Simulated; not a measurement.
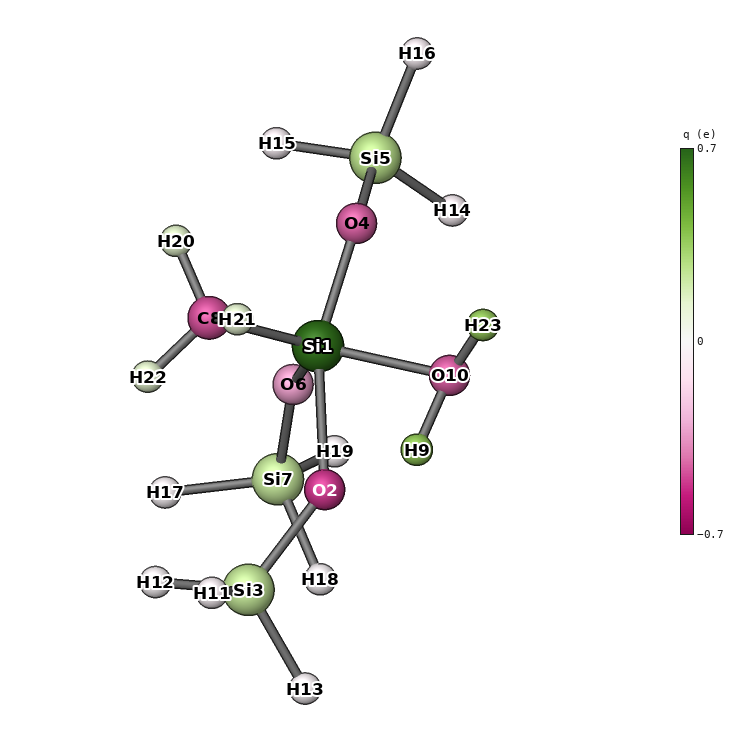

Atoms are coloured by their Mulliken charges. The computed structure is the end point of a PBE0-D4/def2-TZVP saddle-point search. Method: RKS PBE0-D4/def2-TZVP.

> Which atom carries the highest charge (most positive or least negative)?

Si1 (0.67 e).

> And the lowest?

O2 (−0.51 e).

Give the Mulliken charges atom by atom.

| atom | value (e) |
| --- | --- |
| Si1 | 0.67 |
| O2 | −0.51 |
| Si3 | 0.24 |
| O4 | −0.45 |
| Si5 | 0.26 |
| O6 | −0.33 |
| Si7 | 0.24 |
| C8 | −0.47 |
| H9 | 0.37 |
| O10 | −0.46 |
| H11 | −0.04 |
| H12 | −0.02 |
| H13 | −0.03 |
| H14 | −0.05 |
| H15 | −0.05 |
| H16 | −0.05 |
| H17 | −0.03 |
| H18 | −0.03 |
| H19 | −0.03 |
| H20 | 0.14 |
| H21 | 0.13 |
| H22 | 0.14 |
| H23 | 0.36 |

Mulliken values depend strongly on the basis set and can even reverse the polarity of a bond.

Run time: the PBE0-D4/def2-TZVP vibrational analysis behind this (23 atoms in its input) took 4.3 min (wall time) on one NVIDIA H100 GPU, with 4 threads of AMD EPYC 7R13. The host and GPU were shared with other jobs. The program was a development build.
